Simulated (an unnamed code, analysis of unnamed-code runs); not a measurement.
## Monovacancy in Tl: vacancy formation against experiment

Aim: the vacancy formation of the monovacancy in Tl, to be set beside the measurement. Set-up: PBEsol, 64-site cell, PBEsol lattice, 420 eV, k: 4x4x4 Gamma-centred. The model is a cell of 64 host atoms with 1 Tl taken out. The formation energy is the energy of the cell with the vacancy less that of the same number of atoms in the perfect cell. A local or semilocal functional is the cheapest first rung.

Measured beforehand: Vacancy formation energy: 0.46 eV, by a method that the citing table doesn't name (quoted in “Determination of the parameters of Heine and Abarenkov model potential in hcp crystals”, 2019, Arunoday Ghorai and Amitava Ghorai, 2019 (year inferred), quoting earlier work (1991)).

Main program and level: unnamed code; plane-wave PAW DFT, PBEsol; relaxation of all atoms of a defect supercell.

### 1. The starting structure

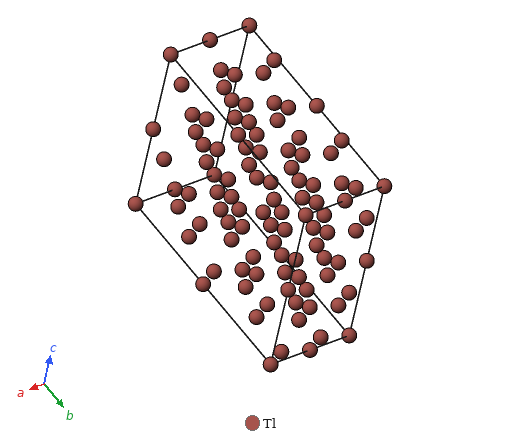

The starting structure, seen slightly off an axis (thallium brown). Some periodic images of atoms are drawn too.

The cell holds 63 atoms: 63 Tl. Its edges and angles: a = 16.253 Å, b = 16.253 Å, c = 12.908 Å, α = 124.2°, β = 124.2°, γ = 96.2°. It derives from Tl (space group P6_3/mmc). Nearest the centre at fractional (0.479, 0.646, 0.500): Tl8 at 3.38 Å, Tl52 at 3.38 Å, Tl60 at 3.38 Å, Tl63 at 3.38 Å, Tl61 at 3.38 Å, Tl30 at 3.38 Å, Tl4 at 3.49 Å, Tl56 at 3.49 Å.

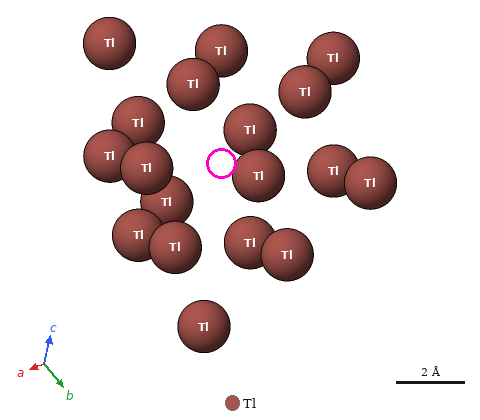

The atoms within 5 Å of the centre. A ring marks the centre wherever it is empty.

The host's primitive cell comes from a first run (plane-wave PAW DFT, PBEsol; relaxation of the host's cell and atoms): vectors of 3.492, 3.492 and 5.428 Å. That is 28.65 Å³ an atom, 0.3 % over the diffraction cell's volume. The supercell is built on it.

### 2. Relaxation, charge 0

Every later number rests on the structure around the defect, so the atoms are relaxed at the host's lattice first.

relax/input.yaml reads:

```yaml
relax:
  f_tol: 0.02
  max_steps: 80
  escape_saddle: false
crystal:
  lattice:
    - [-10.47480242, 6.04763, 10.85617934]
    - [10.47480242, -6.04763, 10.85617934]
    - [3.49160081, 6.04763, -10.85617934]
  atoms:
    - { symbol: Tl, position: [0.229166667, 0.145833333, 0.25] }
    - { symbol: Tl, position: [0.229166667, 0.395833333, 0.0] }
    - { symbol: Tl, position: [0.479166667, 0.145833333, 0.0] }
    - { symbol: Tl, position: [0.479166667, 0.395833333, 0.25] }
    - { symbol: Tl, position: [0.020833333, 0.104166667, 0.25] }
    - { symbol: Tl, position: [0.020833333, 0.354166667, 0.0] }
    - { symbol: Tl, position: [0.270833333, 0.104166667, 0.0] }
    - { symbol: Tl, position: [0.270833333, 0.354166667, 0.25] }
    - { symbol: Tl, position: [0.229166667, 0.145833333, 0.75] }
    - { symbol: Tl, position: [0.229166667, 0.395833333, 0.5] }
    - { symbol: Tl, position: [0.479166667, 0.145833333, 0.5] }
    - { symbol: Tl, position: [0.479166667, 0.395833333, 0.75] }
    - { symbol: Tl, position: [0.020833333, 0.104166667, 0.75] }
    - { symbol: Tl, position: [0.020833333, 0.354166667, 0.5] }
    - { symbol: Tl, position: [0.270833333, 0.104166667, 0.5] }
    - { symbol: Tl, position: [0.270833333, 0.354166667, 0.75] }
    - { symbol: Tl, position: [0.229166667, 0.645833333, 0.25] }
    - { symbol: Tl, position: [0.229166667, 0.895833333, 0.0] }
    - { symbol: Tl, position: [0.479166667, 0.645833333, 0.0] }
    - { symbol: Tl, position: [0.479166667, 0.895833333, 0.25] }
    - { symbol: Tl, position: [0.020833333, 0.604166667, 0.25] }
    - { symbol: Tl, position: [0.020833333, 0.854166667, 0.0] }
    - { symbol: Tl, position: [0.270833333, 0.604166667, 0.0] }
    - { symbol: Tl, position: [0.270833333, 0.854166667, 0.25] }
    - { symbol: Tl, position: [0.229166667, 0.645833333, 0.75] }
    - { symbol: Tl, position: [0.229166667, 0.895833333, 0.5] }
    - { symbol: Tl, position: [0.479166667, 0.895833333, 0.75] }
    - { symbol: Tl, position: [0.020833333, 0.604166667, 0.75] }
    - { symbol: Tl, position: [0.020833333, 0.854166667, 0.5] }
    - { symbol: Tl, position: [0.270833333, 0.604166667, 0.5] }
    - { symbol: Tl, position: [0.270833333, 0.854166667, 0.75] }
    - { symbol: Tl, position: [0.729166667, 0.145833333, 0.25] }
    - { symbol: Tl, position: [0.729166667, 0.395833333, 0.0] }
    - { symbol: Tl, position: [0.979166667, 0.145833333, 0.0] }
    - { symbol: Tl, position: [0.979166667, 0.395833333, 0.25] }
    - { symbol: Tl, position: [0.520833333, 0.104166667, 0.25] }
    - { symbol: Tl, position: [0.520833333, 0.354166667, 0.0] }
    - { symbol: Tl, position: [0.770833333, 0.104166667, 0.0] }
    - { symbol: Tl, position: [0.770833333, 0.354166667, 0.25] }
    - { symbol: Tl, position: [0.729166667, 0.145833333, 0.75] }
    - { symbol: Tl, position: [0.729166667, 0.395833333, 0.5] }
    - { symbol: Tl, position: [0.979166667, 0.145833333, 0.5] }
    - { symbol: Tl, position: [0.979166667, 0.395833333, 0.75] }
    - { symbol: Tl, position: [0.520833333, 0.104166667, 0.75] }
    - { symbol: Tl, position: [0.520833333, 0.354166667, 0.5] }
    - { symbol: Tl, position: [0.770833333, 0.104166667, 0.5] }
    - { symbol: Tl, position: [0.770833333, 0.354166667, 0.75] }
    - { symbol: Tl, position: [0.729166667, 0.645833333, 0.25] }
    - { symbol: Tl, position: [0.729166667, 0.895833333, 0.0] }
    - { symbol: Tl, position: [0.979166667, 0.645833333, 0.0] }
    - { symbol: Tl, position: [0.979166667, 0.895833333, 0.25] }
    - { symbol: Tl, position: [0.520833333, 0.604166667, 0.25] }
    - { symbol: Tl, position: [0.520833333, 0.854166667, 0.0] }
    - { symbol: Tl, position: [0.770833333, 0.604166667, 0.0] }
    - { symbol: Tl, position: [0.770833333, 0.854166667, 0.25] }
    - { symbol: Tl, position: [0.729166667, 0.645833333, 0.75] }
    - { symbol: Tl, position: [0.729166667, 0.895833333, 0.5] }
    - { symbol: Tl, position: [0.979166667, 0.645833333, 0.5] }
    - { symbol: Tl, position: [0.979166667, 0.895833333, 0.75] }
    - { symbol: Tl, position: [0.520833333, 0.604166667, 0.75] }
    - { symbol: Tl, position: [0.520833333, 0.854166667, 0.5] }
    - { symbol: Tl, position: [0.770833333, 0.604166667, 0.5] }
    - { symbol: Tl, position: [0.770833333, 0.854166667, 0.75] }
basis:
  ecutwfc: 420
  xc_grid: 2
hamiltonian:
  xc: pbesol
kpoints:
  mp_grid: { grid: [4, 4, 4] }
scf:
  occupations: { method: methfessel_paxton, width: 0.1 }
  max_iter: 120
output:
  forces: true
checkpoint:
  write: "../relax.run"
  compress: false
  write_wavefunctions: true
  write_every: 100000
```

On the command line:

```
$ dft run input.yaml --threads 4 --pin off --max-ram 14131MiB --backend cpu --events-out ev --progress --plain --runs-dir out
```

Numbers of over 12 decimals in the logs are rounded to 6 here.

What it wrote:

```text
[... repeated set-up lines and file paths are left out, and long positions are rounded to six places ...]
Engine: dft, aarch64-unknown-linux-gnu
Pseudopotentials: kind: paw
Pseudopotential: Tl, paw, valence charge 13, recommended cutoff 420 eV (normal), Tl.paw
Functional definition: PBEsol
  exchange = pbesol_x
  correlation = pbesol_c
Crystal: 63 atoms, lattice volume = 1833.905 Å³
Basis set: ecut = 420 eV, 35863 PW (Γ), exchange–correlation on 240×240×180 points (8 copies of the dense FFT grid, shifted against one another)
Bands: 492, of which v1, the nominal top of the filled ones, is band 410 counted from 1 (409 counted from 0)
Symmetry: 4 space group operations
Space group: Fmm2 (ITA 42), of the structure as read, at distance tolerance 1.2e-4 Å
k-points: 18 of 64 (time reversal used)
Non-local potential: Tl, projectors of the file, l = 0: 2, l = 1: 2, l = 2: 2, l = 3: 1
PAW form: soft (Blöchl's): semilocal exchange-correlation on the pseudo side does not see the compensation charge
PAW frozen core: Tl, regenerated for the run's functional, and the local potential with it (the file was generated under x = pbe(κ = 0.804, μ = 0.219515), c = pbe(β = 0.066725))
PAW one-centre angular grid: Tl, 590 points (default); XC on 64 Gauss nodes
Initial density: superposition of atomic densities (neutral atoms: chi_scale 0, normalization atom), corrected by the library's trained network
Initial wavefunctions: pseudopotential atomic-orbital guess
Functional: x = pbesol(κ = 0.804, μ = 0.123457), c = pbesol(β = 0.046)
SCF iter   1: F=—  HF=-711627.041896 eV  |F-HF|=—  |Δ(HF+E_count)|=         —  Δρ=2.59e-3  dr2=1.54e-1  ethr=1.77e-3  ⟨swp⟩=6.0  Hψ=36321  notcnv=0
preconditioner: auto → Kerker (q_TF=auto, 2.385 Å⁻¹)  [metal: Δε(μ)=0.020 eV  Ē_g=12.261 eV  σ=0.100 eV  W_gap=0.17  n_scr=420 (ndim 8)  ℏωp=24.8 eV  f_vac=0.007  D(μ)=29.04/eV (n_scr^D=152)]
SCF iter   2: F=—  HF=-711626.977314 eV  |F-HF|=—  |Δ(HF+E_count)|=   6.46e-2  S|Δr|=    0.00e0  Δρ=1.13e-3  dr2=3.73e-2  ethr=1.88e-5  ⟨swp⟩=3.0  Hψ=17559  notcnv=0  defer=11
SCF iter   3: F=—  HF=-711626.965494 eV  |F-HF|=—  |Δ(HF+E_count)|=   1.18e-2  S|Δr|=    0.00e0  Δρ=3.01e-4  dr2=3.29e-3  ethr=4.55e-6  ⟨swp⟩=2.2  Hψ=14720  notcnv=0  defer=11
SCF iter   4: F=—  HF=-711626.965782 eV  |F-HF|=—  |Δ(HF+E_count)|=   2.88e-4  S|Δr|=    0.00e0  Δρ=5.27e-5  dr2=1.22e-4  ethr=4.02e-7  ⟨swp⟩=3.0  Hψ=15882  notcnv=0  defer=11
SCF iter   5: F=—  HF=-711626.965781 eV  |F-HF|=—  |Δ(HF+E_count)|=   1.31e-6  S|Δr|=    0.00e0  Δρ=1.55e-5  dr2=1.36e-5  ethr=1.49e-8  ⟨swp⟩=3.0  Hψ=15810  notcnv=0  defer=11
SCF iter   6: F=-711626.965779 eV  HF=-711626.965780 eV  |F-HF|=8.14e-7  |Δ(HF+E_count)|=   3.23e-7  S|Δr|=    0.00e0  Δρ=3.99e-6  dr2=1.27e-6  ethr=1.22e-9  ⟨swp⟩=3.0  Hψ=18150  notcnv=0
SCF 1 converged in 6 iterations: F = -711626.965779 eV  dr2 = 1.27e-6
  greatest PAW one-centre occupation: 0.962 electrons in one spin orbital (limit 2), on the Tl atom at site 16 (counted from 0), in its partial waves of l = 2
relax step   1: F+E_penalty+E_count = -711626.96577945 eV  Δ(F+E_penalty+E_count) = +0.000e0 eV  max|allowed force component| = 1.093e-1 eV/Å  Δτ_max = 0.0000 Å  (6 SCF iters, dr2 threshold 1.00e-5 eV, accepted)
[... the SCF cycles and remarks between the steps are left out from here to the last step ...]
relax step   2: F+E_penalty+E_count = -711627.01028587 eV  Δ(F+E_penalty+E_count) = -4.451e-2 eV  max|allowed force component| = 4.653e-2 eV/Å  Δτ_max = 0.0503 Å  (7 SCF iters, dr2 threshold 7.47e-7 eV, accepted)
SCF iter   1: F=—  HF=-711627.023419 eV  |F-HF|=—  |Δ(HF+E_count)|=         —  Δρ=4.81e-4  dr2=6.26e-3  ethr=8.81e-6  ⟨swp⟩=6.1  Hψ=26099  notcnv=0  defer=700
SCF iter   2: F=—  HF=-711627.022771 eV  |F-HF|=—  |Δ(HF+E_count)|=   6.48e-4  S|Δr|=    0.00e0  Δρ=2.87e-4  dr2=3.73e-3  ethr=7.64e-7  ⟨swp⟩=1.0  Hψ=10188  notcnv=0  defer=699
SCF iter   3: F=—  HF=-711627.022250 eV  |F-HF|=—  |Δ(HF+E_count)|=   5.20e-4  S|Δr|=    0.00e0  Δρ=4.66e-5  dr2=3.52e-4  ethr=4.55e-7  ⟨swp⟩=2.0  Hψ=8358  notcnv=0  defer=699
SCF iter   4: F=—  HF=-711627.022246 eV  |F-HF|=—  |Δ(HF+E_count)|=   4.04e-6  S|Δr|=    0.00e0  Δρ=1.54e-5  dr2=5.98e-5  ethr=4.29e-8  ⟨swp⟩=2.0  Hψ=8427  notcnv=0  defer=699
SCF iter   5: F=—  HF=-711627.022996 eV  |F-HF|=—  |Δ(HF+E_count)|=   7.50e-4  S|Δr|=    0.00e0  Δρ=7.77e-6  dr2=6.19e-6  ethr=7.30e-9  ⟨swp⟩=2.0  Hψ=8785  notcnv=0  defer=699
SCF iter   6: F=—  HF=-711627.022996 eV  |F-HF|=—  |Δ(HF+E_count)|=   6.76e-8  S|Δr|=    0.00e0  Δρ=4.06e-6  dr2=1.29e-6  ethr=7.56e-10  ⟨swp⟩=2.0  Hψ=9249  notcnv=0  defer=699
SCF iter   7: F=—  HF=-711627.022997 eV  |F-HF|=—  |Δ(HF+E_count)|=   3.93e-7  S|Δr|=    0.00e0  Δρ=1.71e-6  dr2=1.63e-7  ethr=1.58e-10  ⟨swp⟩=2.1  Hψ=9327  notcnv=0  defer=699
SCF iter   8: F=-711627.022997 eV  HF=-711627.022997 eV  |F-HF|=5.12e-9  |Δ(HF+E_count)|=   1.07e-7  S|Δr|=    0.00e0  Δρ=6.25e-7  dr2=1.97e-8  ethr=1.22e-11  ⟨swp⟩=4.0  Hψ=24373  notcnv=0
SCF 3 converged in 8 iterations: F = -711627.022997 eV  dr2 = 1.97e-8
relax step   3: F+E_penalty+E_count = -711627.02299670 eV  Δ(F+E_penalty+E_count) = -1.271e-2 eV  max|allowed force component| = 1.227e-2 eV/Å  Δτ_max = 0.0508 Å  (8 SCF iters, accepted)
NSCF: frozen V_eff on 18 k-points
the band table was solved once a step of the walk had ended and its energy, with any forces and stress, was formed, with the checks that follow a solve (28753 applications of the Hamiltonian). They found nothing against the state; [...]
SCF converged after 8 iterations
Stability not checked: this state was not tested for a lower state beside it, because cold or Methfessel-Paxton smearing, or corrected tetrahedra, fill the levels in a way that the test cannot read (fill_not_monotonic; see scf.lower_state_search)
Free energy (F): -711627.022997 eV
Harris-Foulkes:  -711627.022997 eV  (|F-HF|=5.12e-9)
Internal energy: -711627.023190 eV  (E = F + TS)
E sigma→0 (E₀):  -711627.023045 eV
Entropy (-TS):   0.000193 eV (0.003 meV/atom)
Fermi energy:    9.977671 eV
--- Per-component energies (eV) ---
  E_band       = 189.967820
  E_kinetic    = 21011.682064
  E_local      = -56507.363238  (includes V_loc(G=0)·N_el)
  E_nonlocal   = 20105.231831
  E_hartree    = 20887.005384
  E_xc         = -14418.087983
  E_vxc        = -8964.953314  (∫ρ·V_xc dr)
  E_paw        = -631094.170643  (= ΣΔE_a)
  E_vpaw       = -17228.645318  (= ΣTr[D̂ρ^β])
  E_aug_tail   = 0.002137  (compensation charges beyond the density's cutoff)
  E_ewald      = -71613.733439
  E_core_change = 2.410698  (= ΣΔE_core)
  E_smearing   = 0.000193  (= −TS)
  E_closure    = -0.000000  (closes the sum)
  Σ components = -711627.022997   (vs F -711627.022997, Δ=0.00e0)
--- Forces (eV/Å), atoms counted from 1 ---
  atom   1  Tl     0.00097745     0.00060620     0.00019877
  atom   2  Tl     0.00353486    -0.01063532     0.00000000
  [... 1 atom left out ...]
  atom   4  Tl    -0.00724823     0.00300821     0.00000000
  [... 3 atoms left out ...]
  atom   8  Tl    -0.00824887    -0.00591720    -0.00386563
  [... 21 atoms left out ...]
  atom  30  Tl     0.00910715    -0.00525801     0.00193893
  [... 18 atoms left out ...]
  atom  49  Tl     0.01097789     0.00225638     0.00000000
  [... 2 atoms left out ...]
  atom  52  Tl    -0.00824887    -0.00591720     0.00386563
  [... 3 atoms left out ...]
  atom  56  Tl    -0.00622930     0.00477305    -0.00000000
  [... 3 atoms left out ...]
  atom  60  Tl     0.00100001     0.01010233    -0.00386563
  atom  61  Tl     0.00910715    -0.00525801    -0.00193893
  [... 1 atom left out ...]
  atom  63  Tl     0.00100001     0.01010233     0.00386563
  max |Σ_I F_I| component: 2.14e-6 eV/Å
--- Band table (eV; the first three rows and the last of 18) ---
  k-point 0: bands = ["-1.8827", "-1.8795", "-1.8794", "-1.7780", [... 484 left out ...] "14.3345", "14.4483", "14.6707", "14.7026"]
  k-point 1: bands = ["-1.8450", "-1.8425", "-1.8154", "-1.8135", [... 484 left out ...] "14.5636", "14.5693", "14.6121", "14.6218"]
  [... further k-points left out ...]
--- Relaxed structure (3 steps of the walk, 3 accepted, 0 SCFs on fresh bases) ---
  F+E_penalty+E_count = -711627.02299670 eV   max|allowed force component| = 1.227e-2 eV/Å
  atoms:
    - { symbol: Tl, position: [0.230163, 0.147774, 0.250415] }
    - { symbol: Tl, position: [0.233223, 0.399728, 0.007950] }
    [... 1 atom left out ...]
    - { symbol: Tl, position: [0.478150, 0.399266, 0.252416] }
    [... 3 atoms left out ...]
    - { symbol: Tl, position: [0.275374, 0.362037, 0.256888] }
    [... 21 atoms left out ...]
    - { symbol: Tl, position: [0.277081, 0.604972, 0.5] }
    [... 18 atoms left out ...]
    - { symbol: Tl, position: [0.725272, 0.891777, -0.007950] }
    [... 2 atoms left out ...]
    - { symbol: Tl, position: [0.519852, 0.606514, 0.256888] }
    [... 3 atoms left out ...]
    - { symbol: Tl, position: [0.725734, 0.646850, 0.747584] }
    [... 3 atoms left out ...]
    - { symbol: Tl, position: [0.518486, 0.605148, 0.743112] }
    - { symbol: Tl, position: [0.520028, 0.847919, 0.500000] }
    [... 1 atom left out ...]
    - { symbol: Tl, position: [0.762963, 0.849626, 0.743112] }
```

Wall time 43 min (4 threads of Arm Neoverse V1, shared host); peak memory 14 GiB.

[end of part 1 of 2]

[Logs are printed without paths, hosts, clocks, repeated set-up lines and the standing remarks that a program may print on its own settings, such as how far it seeks lower states.]

[Hosts, paths, dates, database ids (printed as entryN), source tags and the programs' standing remarks are cut or masked in the printed files.]

[For some hosts the program warned that the k-mesh of the response run may be too coarse for force constants and the static dielectric constant; such warnings are not shown here.]
